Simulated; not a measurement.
## Si₄H₁₀O: molecular dynamics (part 4 of 4)

Si₄H₁₀O; RKS PBE-D4/STO-3G. It belongs to a series of runs on one base structure; here: dynamics from the start.

Geometry of the input (Å):
```
Si 0.0348  -0.0015  0.0265
O  0.1425  -0.3095  1.7331
Si -1.3967  -0.5260  2.4753
H  -2.1679  -1.6146  1.8719
H  -1.1274  -0.8408  3.8708
H  -2.2199  0.6826  2.4061
Si 2.1628  -0.0248  -0.7461
H  2.8336  -1.2815  -0.4472
H  2.1719  0.1500  -2.1915
H  2.9532  1.0532  -0.1699
Si -1.0412  1.9301  -0.5170
H  -2.4869  1.8178  -0.3843
H  -0.6078  3.0440  0.3145
H  -0.7570  2.2833  -1.9011
H  -0.7036  -1.0943  -0.6227
```

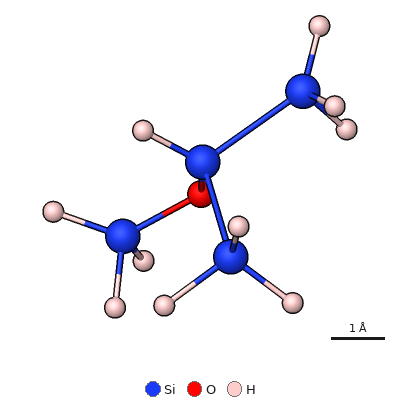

Fig. 1: The geometry at step 208 of the log (ball-and-stick view, seen at a tilt).

Trajectory as extended XYZ, continued
```
15
Properties=species:S:1:pos:R:3:forces:R:3 step=92 time_fs=23.0 energy=-33306.00898 temperature=1747.2
Si   -0.0285   -0.0394   -0.0631    0.1336   0.2839   0.9245
O     0.1273   -0.2283    1.6261    0.5016   0.3649   0.5461
Si   -1.2879   -0.5062    2.4943   -2.4494   2.5044   1.6873
H    -2.4942   -0.6127    1.7679   -0.7605  -0.4536  -1.4417
H    -1.1214   -1.7061    3.1367    0.4408  -2.1686   1.2593
H    -1.9682    0.4302    3.5561    1.9382  -0.6161  -1.1066
Si    2.1016   -0.0123   -0.6564    0.8080  -1.2056   2.3077
H     3.0704   -0.7980    0.1273   -0.6669   0.3576   0.5542
H     2.0380   -0.8954   -1.6781    0.1457  -1.3397  -3.1842
H     2.8001    1.1621   -0.8742    0.5840   1.8611  -0.7632
Si   -1.0208    1.8923   -0.5174   -0.7248   4.1227   2.6649
H    -2.2513    2.1982   -1.1969   -0.2897  -0.6657  -0.8772
H    -1.4759    2.7713    0.8284    1.3236  -2.1377  -2.2481
H     0.0385    2.7652   -1.0865   -0.5508  -0.3937   0.0340
H    -0.6411   -1.1963   -0.6564   -0.4336  -0.5137  -0.3571
15
Properties=species:S:1:pos:R:3:forces:R:3 step=115 time_fs=28.8 energy=-33306.36244 temperature=1982.0
Si   -0.0349   -0.0690   -0.0928   -1.9023   0.0097   0.8561
O     0.1632   -0.2303    1.6475    0.1829   0.8976  -0.0568
Si   -1.3056   -0.4805    2.5354   -0.3550  -5.2148  -3.3897
H    -2.4674   -0.4963    1.5602    0.6387   0.4269   0.9696
H    -1.0969   -2.0474    2.7698   -0.6033   2.3184   0.1944
H    -1.6921    0.0709    3.7473   -0.0039   1.3856   1.6767
Si    2.0994   -0.0188   -0.6615    2.8174  -1.7314  -2.0382
H     2.9051   -0.5121    0.4679   -0.3641   0.2927  -0.0645
H     2.4397   -1.1450   -1.7384   -0.6051   2.0660   1.3871
H     2.7358    1.3157   -1.0401   -0.9389  -1.2304   0.1755
Si   -1.0103    1.9243   -0.5172    0.4053  -0.3917  -3.6206
H    -2.1752    2.0744   -1.4316    0.8709  -0.5601  -0.1300
H    -1.6431    2.3721    0.5544   -1.6374   1.3034   3.9704
H    -0.0798    2.9785   -0.8529    0.2761   0.0757  -0.1719
H    -1.0582   -1.0644   -0.6287    1.2187   0.3524   0.2418
15
Properties=species:S:1:pos:R:3:forces:R:3 step=138 time_fs=34.5 energy=-33306.11884 temperature=1863.3
Si   -0.0555   -0.0910   -0.1090   -1.9775  -0.1256   0.6172
O     0.2021   -0.2158    1.6676   -0.6642   0.5363  -0.4802
Si   -1.3275   -0.4967    2.5541    1.7090   0.0894   0.2989
H    -2.3642   -0.2767    1.5445   -0.6968   0.5591   0.8223
H    -1.2211   -1.9225    2.5246   -0.4914  -1.0102   0.7358
H    -1.3284   -0.0143    4.0998   -0.1968  -0.4294  -2.8017
Si    2.1228   -0.0422   -0.6779    0.3163   0.0825   1.2902
H     2.6289   -0.1430    0.7557    0.1483  -0.0630  -1.5538
H     2.6940   -0.9912   -1.6167    0.0226  -0.3071   0.1722
H     2.4895    1.2760   -1.1955   -0.1294  -0.1059   0.1153
Si   -1.0049    1.9629   -0.5330   -1.9105  -0.3614   2.2943
H    -1.8915    1.8049   -1.7143    0.3288   0.3969   0.4977
H    -1.9491    2.0903    0.8065    1.6129   0.2170  -2.6776
H    -0.1661    3.1752   -0.6536   -0.2817  -0.4650   0.0040
H    -1.2564   -1.0351   -0.6394    2.2104   0.9862   0.6656
15
Properties=species:S:1:pos:R:3:forces:R:3 step=162 time_fs=40.5 energy=-33306.10383 temperature=1886.4
Si   -0.0887   -0.1072   -0.1136    3.6086   3.2540   2.5735
O     0.2275   -0.1907    1.6795   -2.0080  -0.4631  -0.5675
Si   -1.3306   -0.5193    2.5682    1.2438  -1.7757  -5.1825
H    -2.4375    0.1466    1.8158    0.2246  -0.2114   0.9941
H    -1.5387   -2.0207    2.4634   -0.1450   1.1661   0.3425
H    -1.0035   -0.1568    3.8314    0.1165   0.9513   2.9997
Si    2.1473   -0.0659   -0.6819   -1.3808   0.4578  -1.3915
H     2.4195    0.2364    0.6819    1.3254  -0.0695   0.7262
H     3.0591   -0.9612   -1.4711   -0.7196   0.2567   0.8674
H     2.1660    1.2352   -1.3641    0.4259  -0.2959   0.0383
Si   -1.0159    1.9964   -0.5324    1.8533  -2.2198  -1.3015
H    -1.4879    1.6377   -1.8769   -0.5228   0.8929   0.2856
H    -1.9398    1.9202    0.4981   -1.9318   0.5411   0.9244
H    -0.3125    3.2609   -0.4564    0.1970  -0.0317  -0.1358
H    -1.0580   -0.9268   -0.5670   -2.2869  -2.4527  -1.1729
15
Properties=species:S:1:pos:R:3:forces:R:3 step=185 time_fs=46.2 energy=-33305.71861 temperature=1692.1
Si   -0.0943   -0.0982   -0.0948   -0.6574  -1.5419   0.3824
O     0.2136   -0.1746    1.6789   -2.2581  -0.9493  -0.8671
Si   -1.3163   -0.5472    2.5462    0.7009   1.4856   1.9093
H    -2.4741    0.4807    2.3164    1.3635  -1.4329  -0.0275
H    -1.8694   -1.9884    2.5087    0.6776   1.4663  -0.1317
H    -0.7501   -0.1595    3.9665   -1.1631  -0.9513  -1.7507
Si    2.1538   -0.0793   -0.6877    0.3296   1.6528   0.0828
H     2.5653    0.5403    0.6411    0.1800  -0.7953  -1.2136
H     3.2859   -1.0166   -1.2441   -1.8823   1.0289   0.7438
H     2.0090    1.1736   -1.5308    0.7914  -1.1487   0.2674
Si   -1.0117    2.0058   -0.5381   -1.8490  -1.9207   0.8484
H    -1.2420    1.7469   -1.9539   -0.3560   0.7163  -0.0970
H    -2.3621    1.9086    0.2523    1.7323   0.4624  -1.3110
H    -0.4118    3.3125   -0.2970    0.2374  -0.2281   0.0052
H    -1.2045   -1.2485   -0.6859    2.1532   2.1559   1.1593
15
Properties=species:S:1:pos:R:3:forces:R:3 step=208 time_fs=52.0 energy=-33306.12539 temperature=1976.7
Si   -0.1007   -0.0991   -0.0691    3.9396   3.7192   1.8529
O     0.1564   -0.1761    1.6620   -1.0550  -0.7311  -0.6184
Si   -1.2903   -0.5594    2.5352    1.4486   1.9030   1.7763
H    -2.1961    0.4941    2.8173   -1.0728   1.1515  -1.1746
H    -2.1125   -1.6917    2.5119   -0.4670  -1.6936  -0.6812
H    -0.7481   -0.3822    3.8397    0.6446  -0.9942   1.0195
Si    2.1548   -0.0735   -0.6908   -2.6315   1.9471   1.3421
H     2.7962    0.6665    0.3562   -0.1277   0.5555   0.6143
H     3.1700   -0.9726   -0.8570    1.2330  -2.4644  -0.9306
H     2.0721    0.8784   -1.7258    0.4629   0.5789  -1.3186
Si   -1.0181    1.9952   -0.5449   -2.4267  -0.3403  -0.7505
H    -1.0968    2.0746   -2.0232    0.1212  -0.0037   0.5219
H    -2.5398    2.0100   -0.1370    2.2386  -0.0224  -0.3581
H    -0.4366    3.2872   -0.1360    0.1069  -0.6423   0.2121
H    -0.8558   -1.0907   -0.5415   -2.4146  -2.9631  -1.5071
15
Properties=species:S:1:pos:R:3:forces:R:3 step=231 time_fs=57.8 energy=-33306.20232 temperature=2077.6
Si   -0.0783   -0.0756   -0.0315   -0.4462  -1.2232  -2.4078
O     0.0785   -0.1918    1.6334    0.6957  -0.2094   0.1573
Si   -1.2575   -0.5510    2.5473   -2.7439  -1.1437   4.4516
H    -2.0677    0.6672    2.9791    0.6368  -0.7866  -0.9283
H    -2.3418   -1.6949    2.3244    1.7835   1.5703  -0.4435
H    -0.6245   -0.9343    3.8934   -0.5713   0.2108  -1.4521
Si    2.1390   -0.0504   -0.6841    2.8728  -0.2708  -2.0423
H     2.9730    0.8797    0.1401   -0.8374  -0.4001  -0.2050
H     3.1433   -1.3551   -0.6956   -2.3763   2.1224  -0.0403
H     2.2644    0.6268   -2.1201   -0.3238  -1.2454   2.1171
Si   -1.0383    1.9785   -0.5604    1.7614   0.0042  -1.8146
H    -0.9049    2.4032   -1.9679    0.7398  -0.6032   0.2145
H    -2.4110    2.1324   -0.6121   -2.2560  -0.1396   0.9908
H    -0.4188    3.1007    0.1083    0.0012  -0.0212   0.5642
H    -0.8529   -1.3692   -0.6273    1.0637   2.1355   0.8384
15
Properties=species:S:1:pos:R:3:forces:R:3 step=254 time_fs=63.5 energy=-33306.61786 temperature=2389.4
Si   -0.0526   -0.0545   -0.0148   -0.3871   0.0329  -2.9604
O     0.0118   -0.2126    1.6078    1.8382   0.0676   0.9776
Si   -1.2478   -0.5533    2.5994    1.4805  -1.3179   2.4834
H    -1.8471    0.7155    2.8923   -0.5364   0.4803   0.7637
H    -2.1806   -1.3779    1.9738   -1.5059  -1.0629  -0.7657
H    -0.5873   -1.4207    3.7374   -1.1639   1.5659  -1.1877
Si    2.1451   -0.0268   -0.6952   -1.6067   2.0208   0.5953
H     2.9480    1.0191   -0.0755    0.0786  -0.3199   0.2620
H     2.5548   -1.3131   -0.5400    1.3531  -2.5786   1.0535
H     2.3865    0.0825   -2.0666   -0.1958   0.5874  -1.7032
Si   -1.0478    1.9635   -0.5951   -1.7355   1.1475   0.0807
H    -0.5186    2.5720   -1.8303   -0.0074  -0.4553   0.2171
H    -2.6714    2.1827   -0.7778    3.0405  -0.5550   0.7248
H    -0.4355    2.8555    0.4706   -0.9863  -0.5189  -0.7647
H    -0.7223   -1.2902   -0.5956    0.3341   0.9062   0.2238
15
Properties=species:S:1:pos:R:3:forces:R:3 step=277 time_fs=69.2 energy=-33305.12831 temperature=1566.2
Si   -0.0270   -0.0232   -0.0256   -0.5373   1.7903  -1.7345
O    -0.0192   -0.2322    1.5998    2.4336   0.2368   1.0383
Si   -1.2381   -0.5667    2.6685   -2.8982   1.1105  -5.4558
H    -1.7229    0.8079    2.9994   -0.0992  -0.8757   1.0445
H    -2.2212   -1.1553    1.5580    0.3853   0.6063   2.3430
H    -0.7920   -1.6579    3.3875    0.5257  -1.2303   2.1860
Si    2.1423    0.0009   -0.7089   -1.0566  -4.2611  -0.9178
H     2.9543    1.0931   -0.2173    0.4958  -0.2274   0.2452
H     2.1716   -1.5188   -0.1479    1.3496   2.6512  -0.4229
H     2.4152   -0.3574   -2.1896   -0.4364   1.0136   1.6384
Si   -1.0650    1.9573   -0.6305    6.7359  -1.4318   1.2495
H    -0.1461    2.5976   -1.6167   -0.9977  -0.0751   0.3406
H    -2.3484    2.1061   -0.7588   -5.1905   0.6589  -0.9705
H    -0.7107    2.5059    0.6656   -0.2302   0.8901  -0.0412
H    -0.6097   -1.1833   -0.6200   -0.4798  -0.8563  -0.5427
15
Properties=species:S:1:pos:R:3:forces:R:3 step=300 time_fs=75.0 energy=-33305.30406 temperature=1724.2
Si   -0.0062    0.0276   -0.0556   -2.5162  -2.6099  -1.9301
O    -0.0036   -0.2474    1.6109    1.7918   0.2850   0.3707
Si   -1.2520   -0.5780    2.6922    0.2844  -1.2539  -0.0633
H    -1.6438    0.6929    3.4083    0.4021  -1.0772   0.1013
H    -2.2587   -0.8313    1.7106   -1.5011  -0.4796   0.1377
H    -0.9319   -1.9671    3.4983   -0.4855   2.7300  -1.0413
Si    2.1276   -0.0070   -0.7271    0.1992  -0.0451   2.4783
H     3.0767    1.0810   -0.2904   -0.7296  -0.8689  -0.5018
H     2.2104   -1.1669    0.1756    1.3197   0.0993  -0.2860
H     2.3397   -0.5234   -2.0248    0.2212  -0.0711  -1.1125
Si   -1.0443    1.9403   -0.6527   -3.4947  -0.3580   2.3027
H     0.0004    2.6373   -1.3411   -0.1377   0.9236  -0.6122
H    -2.6653    2.1139   -0.9273    3.2539  -0.3500  -0.2605
H    -1.0863    2.3731    0.7808    0.2621   0.6209  -0.9251
H    -0.6561   -1.3393   -0.8051    1.1304   2.4547   1.3423
```

Results in brief

| quantity | value |
| --- | --- |
| outcome | finished |
| mean temperature over the second half | 1893 K |
| trajectory | 300 steps, 75 fs |
| ensemble | nvt_nose_hoover |
| temperature in the input | 3000.0 K |
| time step | 0.25 fs |
| potential energy (last step) | −33305.3041 eV |
| mean-field energy (last step) | −33304.8833 eV |
| largest force (length of the vector) (last step) | 4.200 eV/Å |
| wall time | 11 min |
| peak memory | 0.13 GiB |

Notes

So short a trajectory is not equilibrated. The mean temperature stays far from the 3000 K of the thermostat over the second half: the run isn't equilibrated.

Hardware used: one thread of Intel Xeon Platinum 8559C (Emerald Rapids). The host was shared with other jobs. The program was a development build.
